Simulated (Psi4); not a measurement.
# A workflow on MnH (SMILES [H][Mn]), part 2 of 3

Psi4 1.11.

**3. The sextet cation: a single-point energy at UB97-3c/def2-mTZVP (density fitting) (run 2)**

Contents of calc.py:

```python
import psi4

psi4.set_memory('1600 MB')
psi4.set_num_threads(1)
psi4.set_output_file('hmn.out', False)

geom = psi4.geometry("""
1 6
Mn     0.000301     0.005906    -0.815661
H     -0.000373    -0.007309     1.009422
symmetry c1
""")

psi4.set_options({
    'reference': 'uks',
})

energy_value, wavefunction = psi4.energy('b97-3c', molecule=geom, return_wfn=True)
print('E =', round(energy_value, 9))
for k, v in sorted(psi4.core.scalar_variables().items()):
    print(f'{k:45s} {v:18.10f}')
```

Launch:

```bash
$ python calc.py
```

hmn.out, shortened:

```text
[...]
  Running in c1 symmetry.
[...]
  Nuclear repulsion =    7.248482714163774
[...]
  Multiplicity = 6
[...]
  Nalpha       = 15
  Nbeta        = 10
[...]
    Number of basis functions: 36
[...]
   @DF-UKS iter   1: -1150.52773865353038    3.13598e-01   5.26815e-02 DIIS/ADIIS
[...]
   @DF-UKS iter  14: -1151.47511148136164   -3.59830e-08   5.72494e-07 DIIS
[...]
   @S^2 Observed:                8.753571399E+00
[...]
  @DF-UKS Final Energy: -1151.47511148136164
   => Energetics <=
    Nuclear Repulsion Energy =              7.2484827141637744
    One-Electron Energy =               -1593.9238634807641120
    Two-Electron Energy =                 487.6985966078715933
    DFT Exchange-Correlation Energy =     -52.4961039621173526
    Empirical Dispersion Energy =          -0.0022233605158115
    VV10 Nonlocal Energy =                  0.0000000000000000
    Total Energy =                      -1151.4751114813616368
[...]
```

The script printed:

```text
E = -1151.475111481
B973C DISPERSION CORRECTION ENERGY                 -0.0019125954
CURRENT ENERGY                                  -1151.4751114814
CURRENT REFERENCE ENERGY                        -1151.4751114814
DD SOLVATION ENERGY                                 0.0000000000
DFT FUNCTIONAL TOTAL ENERGY                     -1151.4728881208
DFT TOTAL ENERGY                                -1151.4751114814
DFT VV10 ENERGY                                     0.0000000000
DFT XC ENERGY                                     -52.4961039621
DISPERSION CORRECTION ENERGY                       -0.0022233605
GRID ELECTRONS ALPHA                               14.9999998007
GRID ELECTRONS BETA                                 9.9999997754
GRID ELECTRONS TOTAL                               24.9999995761
NUCLEAR REPULSION ENERGY                            7.2484827142
ONE-ELECTRON ENERGY                             -1593.9238634808
PCM POLARIZATION ENERGY                             0.0000000000
PE ENERGY                                           0.0000000000
SCF ITERATION ENERGY                            -1151.4751114814
SCF ITERATIONS                                     14.0000000000
SCF TOTAL ENERGY                                -1151.4751114814
TWO-ELECTRON ENERGY                               487.6985966079
XC GRID RADIAL POINTS                              75.0000000000
XC GRID SPHERICAL POINTS                          302.0000000000
XC GRID TOTAL POINTS                            43487.0000000000
```

It took 3.6 s on 1 thread of Intel Xeon 6975P-C (Granite Rapids), shared host; peak memory 0.27 GiB.

**4. The sextet cation: a geometry optimisation at UB97-3c/def2-mTZVP (density fitting) (run 3)**

Contents of job.inp:

```
memory 1.6 GB

molecule geom {
  1 6
  Mn
  H 1 1.825131
  symmetry c1
}

set reference uks

optimize('b97-3c')
print_variables()
```

Launch:

```bash
$ psi4 -i job.inp -o job.out -n 1
```

job.out:

```text
Psi4 1.11 release

gradient() will perform analytic gradient computation.

   => Loading Basis Set <=

    Name: DEF2-MTZVP
    Role: ORBITAL
    Keyword: BASIS

   => B973C: Empirical Dispersion <=

        s6 =       1.000000
        s8 =       1.500000
        a1 =       0.370000
        a2 =       4.100000
        s9 =       1.000000

         ---------------------------------------------------------
                                   SCF
                              UKS Reference
                        1 Threads,   1525 MiB Core
         ---------------------------------------------------------

  ==> Geometry <==

    Molecular point group: c1
    Full point group: C_inf_v

    Geometry (in Angstrom), charge = 1, multiplicity = 6:

       Center              X                  Y                   Z               Mass
    ------------   -----------------  -----------------  -----------------  -----------------
         MN           0.000000000000     0.000000000000    -0.032878436669    54.938043910000
         H            0.000000000000     0.000000000000     1.792252563331     1.007825032230

  Running in c1 symmetry.

  Rotational constants: A = ************  B =      5.11350  C =      5.11350 [cm^-1]
  Rotational constants: A = ************  B = 153298.81803  C = 153298.81803 [MHz]
  Nuclear repulsion =    7.248482583852885

  Charge       = 1
  Multiplicity = 6
  Electrons    = 25
  Nalpha       = 15
  Nbeta        = 10

  ==> Algorithm <==

  SCF Algorithm Type is DF.
  DIIS enabled.
  MOM disabled.
  Fractional occupation disabled.
  Guess Type is SAD.
  Energy threshold   = 1.00e-08
  Density threshold  = 1.00e-08
  Integral threshold = 1.00e-12

  ==> Primary Basis <==

  Basis Set: DEF2-MTZVP
    Blend: DEF2-MTZVP
    Number of shells: 16
    Number of basis functions: 36
    Number of Cartesian functions: 39
    Spherical Harmonics?: true
    Max angular momentum: 2

  ==> DFT Potential <==

   => LibXC <=

    Version 7.1.2

   => Composite Functional: B973C <=

    Deriv               =              1
    GGA                 =           TRUE
    Meta                =          FALSE

    Exchange Hybrid     =          FALSE
    MP2 Hybrid          =          FALSE

   => Exchange-Correlation Functionals <=

   => LibXC Density Thresholds  <==

    XC_GGA_XC_B97_3C:  1.00E-14

   => Molecular Quadrature <=

    Radial Scheme          =       TREUTLER
    Pruning Scheme         =           NONE
    Nuclear Scheme         =       TREUTLER

    Blocking Scheme        =         OCTREE
    BS radius alpha        =              1
    Pruning alpha          =              1
    Radial Points          =             75
    Spherical Points       =            302
    Total Points           =          43487
    Total Blocks           =            395
    Max Points             =            251
    Max Functions          =             36
    Weights Tolerance      =       1.00E-15

   => Loading Basis Set <=

    Name: (DEF2-MTZVP AUX)
    Role: JKFIT
    Keyword: DF_BASIS_SCF

  ==> Integral Setup <==

  DFHelper Memory: AOs need 0.004 GiB; user supplied 1.079 GiB.
  SCF_SUBTYPE=INCORE selected. In-core MEM_DF algorithm will be used.
  Using in-core AOs.

  ==> MemDFJK: Density-Fitted J/K Matrices <==

    J tasked:                   Yes
    K tasked:                    No
    wK tasked:                   No
    Memory [MiB]:              1105
    Algorithm:                 Core
    Schwarz Cutoff:           1E-12
    Mask sparsity (%):       0.0000
    Fitting Condition:        1E-10

   => Auxiliary Basis Set <=

  Basis Set: (DEF2-MTZVP AUX)
    Blend: DEF2-UNIVERSAL-JKFIT
    Number of shells: 64
    Number of basis functions: 282
    Number of Cartesian functions: 397
    Spherical Harmonics?: true
    Max angular momentum: 6

  Cached 100.0% of DFT collocation blocks in 0.038 [GiB].

  Minimum eigenvalue in the overlap matrix is 4.9480423170E-02.
  Reciprocal condition number of the overlap matrix is 1.4201040194E-02.
    Using symmetric orthogonalization.

  ==> Pre-Iterations <==

  SCF Guess: Superposition of Atomic Densities via on-the-fly atomic UHF (no occupation information).

   -------------------------
    Irrep   Nso     Nmo
   -------------------------
     A         36      36
   -------------------------
    Total      36      36
   -------------------------

  ==> Iterations <==

                           Total Energy        Delta E     RMS |[F,P]|

[... 4 lines left out ...]
   @DF-UKS iter   4: -1151.41369242789960   -9.16886e-01   6.19061e-03 ADIIS/DIIS
[... 4 lines left out ...]
   @DF-UKS iter   9: -1151.47440333269492   -3.30050e-04   5.19458e-04 ADIIS/DIIS
[... 4 lines left out ...]
   @DF-UKS iter  14: -1151.47511147975297   -3.59835e-08   5.72494e-07 DIIS
[... 12 lines left out ...]
   @Spin Contamination Metric:   3.571159058E-03
[... 41 lines left out ...]
    Final Occupation by Irrep:
[... 13 lines left out ...]
    DFT Exchange-Correlation Energy =     -52.4960869243535200
[... 27 lines left out ...]
 Dipole Y            :          0.0000000            0.0000000            0.0000000
[... 112 lines left out ...]
	   Step    Total Energy     Delta E     Max Force     RMS Force      Max Disp      RMS Disp   ~
[... 116 lines left out ...]
   @DF-UKS iter   1: -1151.47924690647687    3.82632e-02   6.35228e-04 ADIIS/DIIS
[... 4 lines left out ...]
   @DF-UKS iter   6: -1151.47976468185470   -7.82573e-07   5.39015e-06 DIIS
[... 4 lines left out ...]
  Energy and wave function converged.
[... 12 lines left out ...]
   @S   Observed:                2.500000000E+00
[... 14 lines left out ...]
    Two-Electron Energy =                 488.4086638113685694
[... 27 lines left out ...]
 Dipole X            :         -0.0000000            0.0000000           -0.0000000
[... 77 lines left out ...]
	Measures of convergence in internal coordinates in au.
[... 89 lines left out ...]
   @DF-UKS iter   0: -1151.48943936467072   -1.15149e+03   1.51045e-03
[... 4 lines left out ...]
   @DF-UKS iter   5: -1151.47990607486508   -7.99271e-08   8.46721e-06 DIIS
[... 4 lines left out ...]
  Energy and wave function converged.
[... 12 lines left out ...]
   @S   Observed:                2.500000000E+00
[... 14 lines left out ...]
    Two-Electron Energy =                 488.6198358727120876
[... 27 lines left out ...]
 Dipole X            :          0.0000000            0.0000000            0.0000000
[... 77 lines left out ...]
	Measures of convergence in internal coordinates in au.
[... 89 lines left out ...]
   @DF-UKS iter   0: -1151.47690468524661   -1.15148e+03   4.98269e-04
[... 4 lines left out ...]
   @DF-UKS iter   5: -1151.47992385420116   -1.00595e-08   2.85648e-06 DIIS
[... 4 lines left out ...]
  Energy and wave function converged.
[... 12 lines left out ...]
   @S   Observed:                2.500000000E+00
[... 14 lines left out ...]
    Two-Electron Energy =                 488.5499116339682359
[... 27 lines left out ...]
 Dipole X            :          0.0000000            0.0000000            0.0000000
[... 77 lines left out ...]
	Measures of convergence in internal coordinates in au.
[... 89 lines left out ...]
   @DF-UKS iter   0: -1151.48101063983040   -1.15148e+03   1.76778e-04
[... 4 lines left out ...]
   @DF-UKS iter   5: -1151.47992504367198   -1.20167e-09   1.00595e-06 DIIS
[... 12 lines left out ...]
   @Spin Contamination Metric:   3.588421345E-03
[... 5 lines left out ...]
    Final Occupation by Irrep:
[... 13 lines left out ...]
    DFT Exchange-Correlation Energy =     -52.5214635454502101
[... 27 lines left out ...]
 Dipole Y            :         -0.0000000            0.0000000           -0.0000000
[... 81 lines left out ...]
	   Step    Total Energy     Delta E     Max Force     RMS Force      Max Disp      RMS Disp
[... 69 lines left out ...]
   @DF-UKS iter   2: -1151.47992529963108    1.78944e-07   2.10291e-05 DIIS
[... 4 lines left out ...]
   @DF-UKS iter   7: -1151.47992555626683   -2.27374e-12   8.77968e-09 DIIS
[... 12 lines left out ...]
   @S   Expected:                2.500000000E+00
[... 50 lines left out ...]
    One-Electron Energy =               -1595.5852104268637959
[... 4 lines left out ...]
    Total Energy =                      -1151.4799255562668350
[... 10 lines left out ...]
Computation Completed

Properties will be evaluated at   0.000000,   0.000000,   0.000000 [a0]

Properties computed using the SCF density matrix

 Multipole Moments:

 ------------------------------------------------------------------------------------
     Multipole            Electronic (a.u.)      Nuclear  (a.u.)        Total (a.u.)
 ------------------------------------------------------------------------------------

 L = 1.  Multiply by 2.5417464519 to convert [e a0] to [Debye]
 Dipole X            :          0.0000000            0.0000000            0.0000000
 Dipole Y            :          0.0000000            0.0000000            0.0000000
 Dipole Z            :         -2.5365262            1.6484923           -0.8880339
 Magnitude           :                                                    0.8880339

 ------------------------------------------------------------------------------------

	total time  =          0 seconds =       0.00 minutes

         ------------------------------------------------------------
                                   SCF GRAD
         ------------------------------------------------------------

  ==> Geometry <==

    Molecular point group: c1
    Full point group: C_inf_v

    Geometry (in Angstrom), charge = 1, multiplicity = 6:

       Center              X                  Y                   Z               Mass
    ------------   -----------------  -----------------  -----------------  -----------------
         MN           0.000000000000     0.000000000000    -0.029559488179    54.938043910000
         H            0.000000000000     0.000000000000     1.611331736754     1.007825032230

  Nuclear repulsion =    8.062344453876555

   => Molecular Quadrature <=

    Radial Scheme          =       TREUTLER
    Pruning Scheme         =           NONE
    Nuclear Scheme         =       TREUTLER

    Blocking Scheme        =         OCTREE
    BS radius alpha        =              1
    Pruning alpha          =              1
    Radial Points          =             75
    Spherical Points       =            302
    Total Points           =          43475
    Total Blocks           =            399
    Max Points             =            255
    Max Functions          =             36
    Weights Tolerance      =       1.00E-15

  -Total Gradient:
     Atom            X                  Y                   Z
    ------   -----------------  -----------------  -----------------
       1        0.000000000000    -0.000000000000    -0.000165662678
       2        0.000000000000     0.000000000000    -0.000002666246

	total time  =          0 seconds =       0.00 minutes

    			-----------------------------------------

    			 OPTKING 3.0: for geometry optimizations

    			        with contributions from

    			-----------------------------------------

	                            ===> Fragment 1 <==

	 Z (Atomic Numbers)          Masses                          Geom
	      25.000000            54.938044          0.00000000  0.00000000 -0.05585934
	       1.000000             1.007825          0.00000000  0.00000000  3.04497568

	 - Coordinate -           - BOHR/RAD -       - ANG/DEG -
	 R(1,2)           =         3.100835           1.640891

	        --- Internal Coordinate Step in ANG or DEG, aJ/ANG or AJ/DEG ---
	-------------------------------------------------------------------------------
	           Coordinate      Previous         Force          Change          New
	           ----------      --------        ------          ------        ------
	               R(1,2)       1.64089       -0.00067       -0.00048       1.64042
	-------------------------------------------------------------------------------

	                                 ==> Convergence Check <==

	Measures of convergence in internal coordinates in au.

	Criteria marked as inactive (o), active & met (*), and active & unmet ( ).

	----------------------------------------------------------------------------------------------
	   Step    Total Energy     Delta E     Max Force     RMS Force      Max Disp      RMS Disp
	----------------------------------------------------------------------------------------------
	  Convergence Criteria     1.00e-06 *    3.00e-04 *             o    1.20e-03 *             o
	----------------------------------------------------------------------------------------------
	     6   -1151.47992556   -5.11e-07 *    8.15e-05 *    8.15e-05 o    8.99e-04 *    8.99e-04 o  ~
	----------------------------------------------------------------------------------------------

Next Geometry in Ang
	Fragment 1 (Ang)

	   Mn   0.0000000000   0.0000000000  -0.0293217372
	    H   0.0000000000   0.0000000000   1.6110939858

    Final optimized geometry and variables:
    Molecular point group: c1
    Full point group: C_inf_v

    Geometry (in Angstrom), charge = 1, multiplicity = 6:

    MN
    H             1    1.640891

  Variable Map:
  ----------------------------------------------------------------------------
  "B973C DISPERSION CORRECTION ENERGY" =>      -0.001191322280
  "CURRENT ENERGY"                     =>   -1151.479925556267
  "CURRENT REFERENCE ENERGY"           =>   -1151.479925556267
  "DD SOLVATION ENERGY"                =>       0.000000000000
  "DFT FUNCTIONAL TOTAL ENERGY"        =>   -1151.478094002787
  "DFT TOTAL ENERGY"                   =>   -1151.479925556267
  "DFT VV10 ENERGY"                    =>       0.000000000000
  "DFT XC ENERGY"                      =>     -52.521213757012
  "DISPERSION CORRECTION ENERGY"       =>      -0.001191322280
  "GRID ELECTRONS ALPHA"               =>      14.999999806496
  "GRID ELECTRONS BETA"                =>       9.999999772894
  "GRID ELECTRONS TOTAL"               =>      24.999999579390
  "NUCLEAR REPULSION ENERGY"           =>       8.062344453877
  "ONE-ELECTRON ENERGY"                =>   -1595.585210426864
  "OPTIMIZATION ITERATIONS"            =>       6.000000000000
  "PCM POLARIZATION ENERGY"            =>       0.000000000000
  "PE ENERGY"                          =>       0.000000000000
  "SCF ITERATION ENERGY"               =>   -1151.479925556267
  "SCF ITERATIONS"                     =>       7.000000000000
  "SCF TOTAL ENERGY"                   =>   -1151.479925556267
  "TWO-ELECTRON ENERGY"                =>     488.565985727213
  "XC GRID RADIAL POINTS"              =>      75.000000000000
  "XC GRID SPHERICAL POINTS"           =>     302.000000000000
  "XC GRID TOTAL POINTS"               =>   43475.000000000000

  Array Variable Map:
  ----------------------------------------------------------------------------
  "-D GRADIENT"                        =>       0.000000000000 ... 0.000207663973 2 by 3
  "B973C DISPERSION CORRECTION GRADIENT" =>       0.000000000000 ... -0.001121468000 2 by 3
  "CURRENT DIPOLE"                     =>       0.000000000000 ... -0.888033949448 1 by 3
  "CURRENT GRADIENT"                   =>       0.000000000000 ... -0.000002666246 2 by 3
  "DFT TOTAL GRADIENT"                 =>       0.000000000000 ... -0.000002666246 2 by 3
  "DISPERSION CORRECTION GRADIENT"     =>       0.000000000000 ... -0.001121468000 2 by 3
  "SCF DIPOLE"                         =>       0.000000000000 ... -0.888033949448 1 by 3
  "SCF TOTAL ENERGIES"                 =>   -1151.479546488888 ... -1151.479925556267 1 by 8
  "SCF TOTAL GRADIENT"                 =>       0.000000000000 ... -0.000002666246 2 by 3

    Psi4 run time: 0:00:07.63

[set-up sections that repeat, and orbital energies of the middle runs, are left out above]
```

On the terminal:

```text
Optimizer: Optimization complete!
```

It took 8.7 s on 1 thread of Intel Xeon 6975P-C (Granite Rapids), shared host; peak memory 0.29 GiB.

Step by step:

```csv
step,energy from the first frame kept (eV),largest force (eV/Å)
0,0.0000,1.3026
1,-0.1266,0.2814
2,-0.1305,0.1019
3,-0.1310,0.0379
4,-0.1310,0.0163
5,-0.1310,0.0085
```

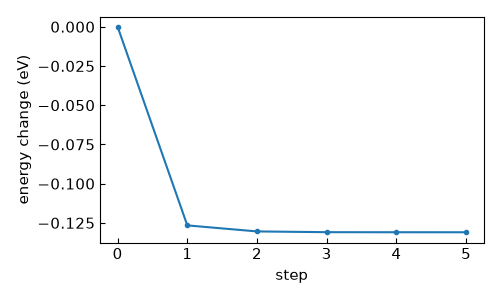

Energy along the run.

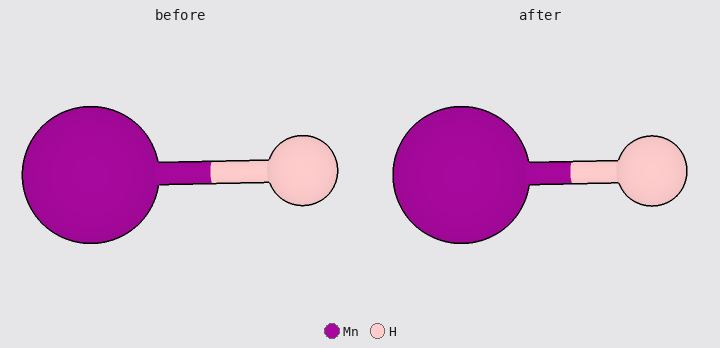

Before and after, at one scale.

After the run. Bond lengths: Mn1–H2 1.641 Å.

**5. A single-point energy at UB97-3c/def2-mTZVP (density fitting) (run 4)**

Contents of job.inp:

```
memory 1.6 GB

molecule mol {
  0 7
  Mn
  H 1 R2

  R2 = 1.640891
}

set {
  reference uks
}

e_tot, wfn = energy('b97-3c', return_wfn=True)
print_variables()
```

Launch:

```bash
$ psi4 -n 1 job.inp job.out
```

job.out, shortened:

```text
[...]
  Running in c2v symmetry.
[...]
  Nuclear repulsion =    8.062345559059072
[...]
  Multiplicity = 7
[...]
  Nalpha       = 16
  Nbeta        = 10
[...]
    Number of basis functions: 36
[...]
   @DF-UKS iter   1: -1150.63225210166320    2.49298e-01   9.06521e-02 ADIIS/DIIS
[...]
   @DF-UKS iter  16: -1151.72268484477490   -9.27366e-09   7.68207e-07 DIIS
[...]
   @S^2 Observed:                1.200318536E+01
[...]
  @DF-UKS Final Energy: -1151.72268484477490
   => Energetics <=
    Nuclear Repulsion Energy =              8.0623455590590716
    One-Electron Energy =               -1602.7946814349570559
    Two-Electron Energy =                 495.7375752979831987
    DFT Exchange-Correlation Energy =     -52.7260927133569268
    Empirical Dispersion Energy =          -0.0018315535033139
    VV10 Nonlocal Energy =                  0.0000000000000000
    Total Energy =                      -1151.7226848447749035
[...]
```

It took 3.6 s on 1 thread of Intel Xeon 6975P-C (Granite Rapids), shared host; peak memory 0.27 GiB.

(Continued in part 3 of 3.)
